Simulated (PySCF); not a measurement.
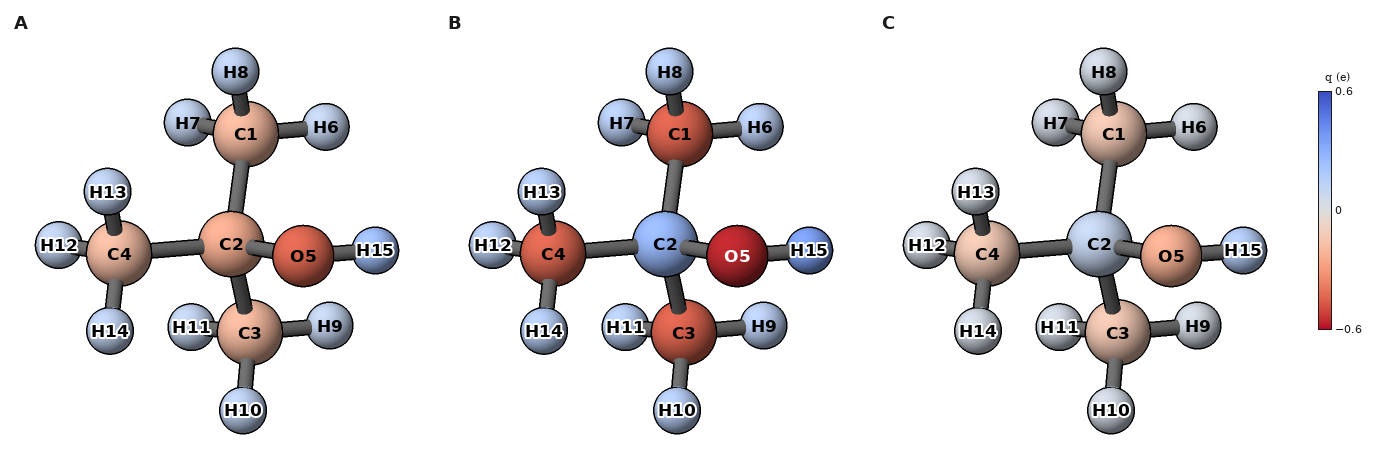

Atomic charges of one calculation by 3 schemes, on one colour scale. Computed geometry: GFN2-xTB optimisation. No frequency run is at hand to confirm it as a minimum. Computed with PBE0/pcSseg-1 (PySCF 2.14.0).

**The schemes are Hirshfeld, IAO, Mulliken. Which panel shows which?**

A Mulliken, B IAO, C Hirshfeld.

List the charges (e), one line for each set of equivalent atoms.

```csv
atom,Mulliken,IAO,Hirshfeld
"C1, C3",−0.18,−0.44,−0.13
C2,−0.23,0.25,0.09
C4,−0.17,−0.42,−0.12
O5,−0.42,−0.56,−0.22
"H6, H9",0.10,0.13,0.04
"H7, H11",0.10,0.14,0.04
"H8, H10",0.12,0.14,0.04
H12,0.10,0.14,0.04
"H13, H14",0.12,0.15,0.04
H15,0.22,0.34,0.16
```

Cost: the PBE0/pcSseg-1 NMR shielding run behind this (15 atoms in its input) took 11 s of wall time on one thread (processor not recorded).
